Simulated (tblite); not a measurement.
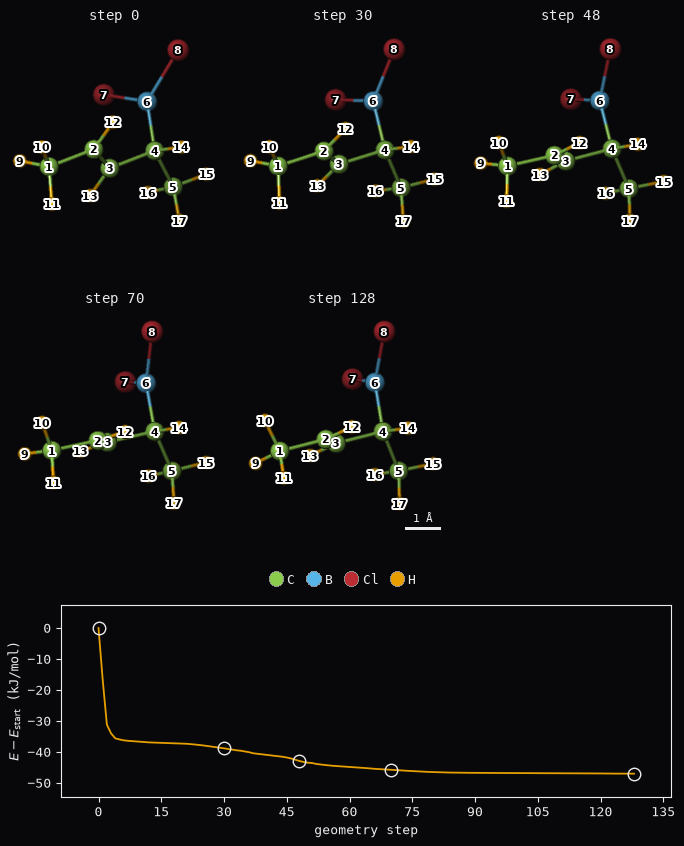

Frames of a relaxation of C$_{5}$H$_{9}$BCl$_{2}$, marked on the history of the run. A ball-and-stick model, seen from a free direction.

Level of theory: GFN2-xTB geometry optimisation, gas phase (tblite). 

### What happens along the run?

The energy falls by 47.0 kJ/mol in 128 geometry steps. The atom that moves furthest after the best rigid fit is H13 (0.76 Å). By element the largest moves are H 0.76 Å, Cl 0.67 Å, C 0.25 Å, B 0.10 Å. Some distances before and after: B6–Cl7 1.848 → 1.716 Å, B6–Cl8 1.834 → 1.720 Å, C5–H16 1.118 → 1.087 Å, C1–H9 1.111 → 1.087 Å. Bond angles that change, for instance: C3–C4–B6 111.0° → 104.5°, C1–C2–C3 120.0° → 124.6°, C5–C4–B6 110.3° → 114.9°. Among other motions, groups turn about C1–C2 by about 60°, C3–C4 by about 30°, C4–B6 by about 25°. From step 0 to 30: Cl8 moves most (0.34 Å), energy −38.8 kJ/mol. From step 30 to 48: H12 moves most (0.46 Å), energy −4.08 kJ/mol. From step 48 to 70: Cl7 moves most (0.33 Å), energy −2.84 kJ/mol. From step 70 to 128: H9 moves most (0.28 Å), energy −1.25 kJ/mol.

The GFN2-xTB geometry optimisation behind this (17 atoms in its input) took 1.7 s of wall time on one thread of Arm Neoverse N1, with a peak memory of 0.18 GiB. The host was shared with other jobs, which can slow a run.
